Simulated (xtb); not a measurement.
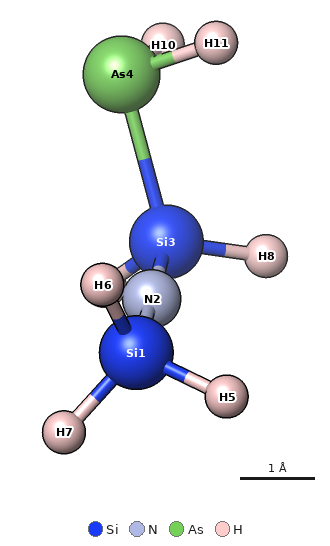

**Figure 1.** The input geometry (ball-and-stick view, seen at an oblique angle; atoms are numbered from 1 in the order of the input).

Frequency calculation, with input and output: Si2AsNH7 (charge −1) (part 1 of 2)

- system: Si2AsNH7, charge −1, SMILES [SiH3][N-][SiH2][AsH2]
- method: GFN1-xTB (xtb 6.7.1)

The geometry was optimised with GFN1-xTB.

Input (coord)
```
$coord
     -0.190843441326      4.178467920466      1.179869403171  si
     -0.683079302268      1.282330353649      0.042594426849  n
     -1.094756138518     -1.646234913468     -1.078995822639  si
      2.758697785774     -3.853548410598     -1.259275694928  as
     -1.647708899845      4.713789537050      3.455779958626  h
      2.436178228084      4.654508828521      1.862778630089  h
     -0.854874304258      6.168651885877     -0.605713914726  h
     -3.043290540142     -3.012488004311      0.326676955164  h
     -2.119460129597     -1.624144015071     -3.649949317931  h
      1.623992836981     -6.417585508274     -1.796940571907  h
      2.815125007855     -4.443728776580      1.523175948232  h
$end
```

File input.inp
```
$hess
   sccacc=100
$end
```

Machine: 1 thread of Intel Xeon @ 2.50GHz (Skylake/Cascade Lake), 189 GiB of memory available, shared host.

Launched with:
```bash
xtb coord --gfn1 -I input.inp --chrg -1 --hess > coord.out
```

The program's output
```
* xtb version 6.7.1
   ID    Z sym.   atoms
    1   14 si     1, 3
    2    7 n      2
    3   33 as     4
    4    1 h      5-11

           -------------------------------------------------
          |                Calculation Setup                |
           -------------------------------------------------

          program call               : xtb coord --gfn1 -I input.inp --chrg -1 --hess
          coordinate file            : coord
          omp threads                :                     1

########################################################################
[WARNING] Please study the warnings concerning your input carefully
-1- prog_main_parseArguments: The use of '--gfn1' is discouraged, please use '--gfn 1' next time
########################################################################

           -------------------------------------------------
          |                 G F N 1 - x T B                 |
           -------------------------------------------------

      * Hamiltonian:
        H0-scaling (s, p, d)           1.850000    2.250000    2.000000
        zeta-weighting                 0.000000
      * Dispersion:
        s8                             2.400000
        a1                             0.630000
        a2                             5.000000
        s9                             0.000000
      * Repulsion:
        kExp                           1.500000
        rExp                           1.000000
      * Coulomb:
        alpha                          2.000000
        third order                    atomic
        anisotropic                    false
      * Halogen bond correction:
        rad-scale                      1.300000
        damping                        0.440000

          ...................................................
          :                      SETUP                      :
          :.................................................:
          :  # basis functions                  48          :
          :  # atomic orbitals                  45          :
          :  # shells                           25          :
          :  # electrons                        26          :
          :  # halogen bonds                     0          :
          :  max. iterations                   250          :
          :  Hamiltonian                  GFN1-xTB          :
          :  restarted?                      false          :
          :  GBSA solvation                  false          :
          :  PC potential                    false          :
          :  electronic temp.          300.0000000     K    :
          :  accuracy                    1.0000000          :
          :  -> integral cutoff          0.2500000E+02      :
          :  -> integral neglect         0.1000000E-07      :
          :  -> SCF convergence          0.1000000E-05 Eh   :
          :  -> wf. convergence          0.2000000E-04 e    :
          :  Broyden damping             0.4000000          :
          :  net charge                         -1          :
          :  unpaired electrons                  0          :
          ...................................................

 iter      E             dE          RMSdq      gap      omega  full diag
   1    -12.9788298 -0.129788E+02  0.689E+00    3.75       0.0  T
   2    -12.9407876  0.380423E-01  0.603E+00    1.32       1.0  T
   3    -13.3856525 -0.444865E+00  0.309E+00    4.65       1.0  T
   4    -13.4620356 -0.763831E-01  0.697E-01    4.12       1.0  T
   5    -13.4677698 -0.573415E-02  0.249E-01    4.32       1.0  T
   6    -13.4686874 -0.917633E-03  0.245E-02    4.41       1.2  T
   7    -13.4686899 -0.247232E-05  0.123E-02    4.41       2.5  T
   8    -13.4686893  0.539970E-06  0.642E-03    4.41       4.7  T
   9    -13.4686901 -0.736590E-06  0.702E-04    4.41      42.9  T
  10    -13.4686901 -0.224188E-08  0.190E-04    4.41     159.1  T
  11    -13.4686901  0.660219E-10  0.733E-05    4.41     411.4  T

   *** convergence criteria satisfied after 11 iterations ***

         #    Occupation            Energy/Eh            Energy/eV
      -------------------------------------------------------------
         1        2.0000           -0.5414238             -14.7329
       ...           ...                  ...                  ...
         7        2.0000           -0.2904926              -7.9047
         8        2.0000           -0.2885361              -7.8515
         9        2.0000           -0.2812685              -7.6537
        10        2.0000           -0.2683616              -7.3025
        11        2.0000           -0.2329801              -6.3397
        12        2.0000           -0.2089142              -5.6848
        13        2.0000           -0.1984816              -5.4010 (HOMO)
        14                         -0.0364867              -0.9929 (LUMO)
        15                         -0.0117601              -0.3200
        16                          0.0019220               0.0523
        17                          0.0285697               0.7774
        18                          0.0336469               0.9156
       ...                                ...                  ...
        45                          1.8877018              51.3670
      -------------------------------------------------------------
                  HL-Gap            0.1619949 Eh            4.4081 eV
             Fermi-level           -0.1174842 Eh           -3.1969 eV

 SCC (total)                   0 d,  0 h,  0 min,  0.065 sec
 SCC setup                      ...        0 min,  0.000 sec (  0.303%)
 Dispersion                     ...        0 min,  0.000 sec (  0.129%)
 classical contributions        ...        0 min,  0.000 sec (  0.053%)
 integral evaluation            ...        0 min,  0.013 sec ( 20.108%)
 iterations                     ...        0 min,  0.017 sec ( 26.465%)
 molecular gradient             ...        0 min,  0.027 sec ( 42.271%)
 printout                       ...        0 min,  0.007 sec ( 10.623%)

         :::::::::::::::::::::::::::::::::::::::::::::::::::::
         ::                     SUMMARY                     ::
         :::::::::::::::::::::::::::::::::::::::::::::::::::::
         :: total energy             -13.367593273864 Eh    ::
         :: gradient norm              0.000155540517 Eh/a0 ::
         :: HOMO-LUMO gap              4.408105951535 eV    ::
         ::.................................................::
         :: SCC energy               -13.468690073254 Eh    ::
         :: -> electrostatic           0.118304139108 Eh    ::
         :: repulsion energy           0.105371403119 Eh    ::
         :: dispersion energy         -0.004274603729 Eh    ::
         :: halogen bond corr.         0.000000000000 Eh    ::
         :: add. restraining           0.000000000000 Eh    ::
         :: total charge              -1.000000000000 e     ::
         :::::::::::::::::::::::::::::::::::::::::::::::::::::

           -------------------------------------------------
          |                Numerical Hessian                |
           -------------------------------------------------
step length          :   0.00500
SCC accuracy         : 100.00000
Hessian scale factor :   1.00000
frozen atoms in %    :   0.00000    0
RMS gradient         :   0.00016
estimated CPU  time      0.03 min

writing file <hessian>.

 projected vibrational frequencies (cm⁻¹)
eigval :       -0.00    -0.00    -0.00    -0.00     0.00     0.00
eigval :       34.34    70.25    99.37   156.74   188.06   358.03
eigval :      419.48   566.42   608.25   617.93   633.98   634.13
eigval :      695.20   791.08   915.04   916.47   924.06   938.06
eigval :     1054.92  1235.36  1899.17  1956.62  2071.89  2102.94
eigval :     2137.00  2139.52  2165.51
           -------------------------------------------------
          |                Property Printout                |
           -------------------------------------------------

    * Orbital Energies and Occupations

         #    Occupation            Energy/Eh            Energy/eV
      -------------------------------------------------------------
         1        2.0000           -0.5414255             -14.7329
         2        2.0000           -0.5027313             -13.6800
         3        2.0000           -0.4152262             -11.2989
         4        2.0000           -0.3798789             -10.3370
         5        2.0000           -0.3209503              -8.7335
         6        2.0000           -0.2988917              -8.1333
         7        2.0000           -0.2904923              -7.9047
         8        2.0000           -0.2885359              -7.8515
         9        2.0000           -0.2812685              -7.6537
        10        2.0000           -0.2683611              -7.3025
        11        2.0000           -0.2329805              -6.3397
        12        2.0000           -0.2089134              -5.6848
        13        2.0000           -0.1984816              -5.4010 (HOMO)
        14                         -0.0364880              -0.9929 (LUMO)
        15                         -0.0117611              -0.3200
        16                          0.0019216               0.0523
        17                          0.0285695               0.7774
        18                          0.0336470               0.9156
        19                          0.0444103               1.2085
        20                          0.0480260               1.3069
        21                          0.0521476               1.4190
        22                          0.0781799               2.1274
        23                          0.0884461               2.4067
        24                          0.1101486               2.9973
       ...                                ...                  ...
        45                          1.8877020              51.3670
      -------------------------------------------------------------
                  HL-Gap            0.1619936 Eh            4.4081 eV
             Fermi-level           -0.1174848 Eh           -3.1969 eV
```
